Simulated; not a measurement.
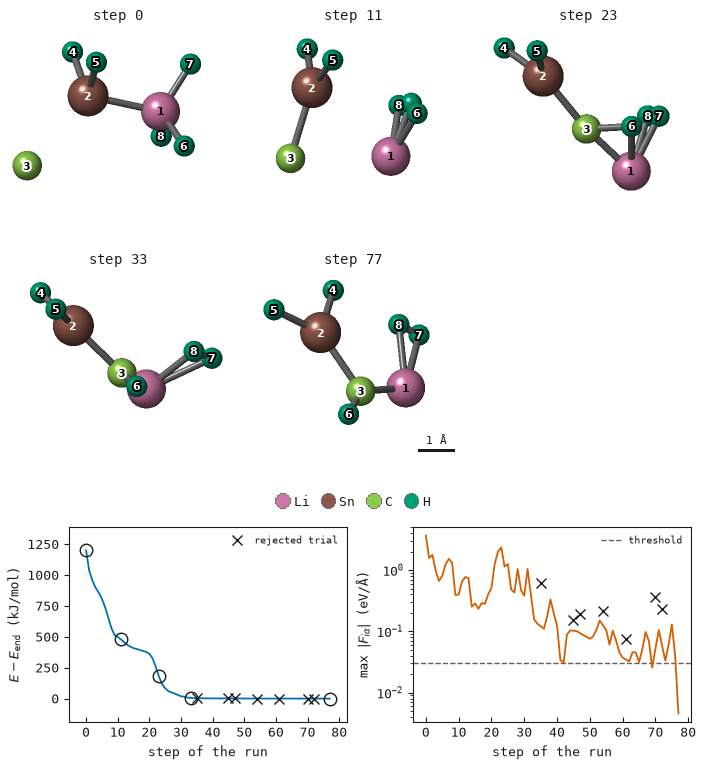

Frames of a relaxation of CH5LiSn, marked on the history of the run. A ball-and-stick model, seen at a tilt.

Theory: RKS PBE-D4/def2-SVP.

The input:
```yaml
crystal:
  periodic: [false, false, false]
  atoms:
    - {symbol: Li, position_ang: [0.654302, -0.675952, 0.744921]}
    - {symbol: Sn, position_ang: [-0.500302, 0.549692, -0.638052]}
    - {symbol: C, position_ang: [-2.900972, 1.368151, 0.071310]}
    - {symbol: H, position_ang: [-0.438537, -0.394410, -2.097641]}
    - {symbol: H, position_ang: [0.628649, 1.813069, -1.031675]}
    - {symbol: H, position_ang: [0.901714, 0.115508, 2.101563]}
    - {symbol: H, position_ang: [2.060053, -1.047883, 0.101781]}
    - {symbol: H, position_ang: [-0.132428, -2.017683, 1.074943]}
basis:
  gaussian: {orbitals: def2-SVP}
hamiltonian: {xc: pbe, dispersion: d4}
relax: {f_tol: 0.03, max_steps: 250}
```

Command:
```bash
dft run in.yaml --threads 2 --pin off --events-out ev --progress --plain --max-ram 4352MiB
```

What happens along the run?

Over 70 accepted moves (77 points after the start) the energy falls by 1199.3 kJ/mol. Largest force component: 3.6 eV/Å at the start, 0.0046 eV/Å at the end. The line search rejected the trial steps at points 35, 45, 47, 54, 61, 70, 72 of the run, counted from 0. The forces were under the threshold at step 69 (counted from 0), but the run went on from there. C3 moves most after the best rigid fit: 2.85 Å. Largest moves by element: C 2.85 Å, H 2.27 Å, Li 1.03 Å, Sn 0.53 Å. Some distances before and after: C3–H6 4.489 → 1.114 Å, Li1–C3 4.156 → 1.908 Å, H7–H8 2.587 → 0.774 Å, Li1–H6 1.590 → 2.871 Å. New bonds form, among them: C3–H6 (4.49 → 1.11 Å), Li1–C3 (4.16 → 1.91 Å), Sn2–C3 (2.63 → 2.01 Å). Bonds break, among them: Li1–H6 (1.59 → 2.87 Å), Li1–Sn2 (2.18 → 3.21 Å). Bond angles that change, for instance: H4–Sn2–H5 100.4° → 106.4°. Cost: 2.1 min on 2 threads of Arm Neoverse V1 (shared host). From step 0 to 11: Li1 moves most (1.28 Å), energy −719.3 kJ/mol. From step 11 to 23: C3 moves most (1.92 Å), energy −300.5 kJ/mol. From step 23 to 33: H7 moves most (1.13 Å), energy −173.9 kJ/mol. From step 33 to 77: H4 moves most (1.65 Å), energy −5.72 kJ/mol.

```csv
step,"E − E(0), kJ/mol","largest force component, eV/Å",note
0,0.00,3.6474,
1,-165.58,1.5698,
2,-243.55,1.7807,
3,-301.07,0.9731,
4,-341.77,0.6631,
5,-391.27,0.8152,
6,-459.02,1.2410,
7,-542.49,1.5271,
8,-628.66,1.3147,
9,-683.82,0.3928,
10,-700.69,0.3987,
14,-778.56,0.2524,
17,-805.90,0.2880,
21,-873.42,1.2704,
24,-1080.38,1.1412,
28,-1158.61,1.0388,
31,-1183.67,1.0455,
35,-1195.23,0.6101,rejected
38,-1196.99,0.3303,
42,-1197.68,0.0309,
45,-1197.82,0.1522,rejected
49,-1198.23,0.0816,
52,-1198.47,0.1059,
56,-1198.72,0.0607,
59,-1198.80,0.0453,
63,-1198.87,0.0455,
66,-1198.92,0.0516,
70,-1198.76,0.3668,rejected
73,-1199.18,0.0332,
77,-1199.33,0.0046,
```
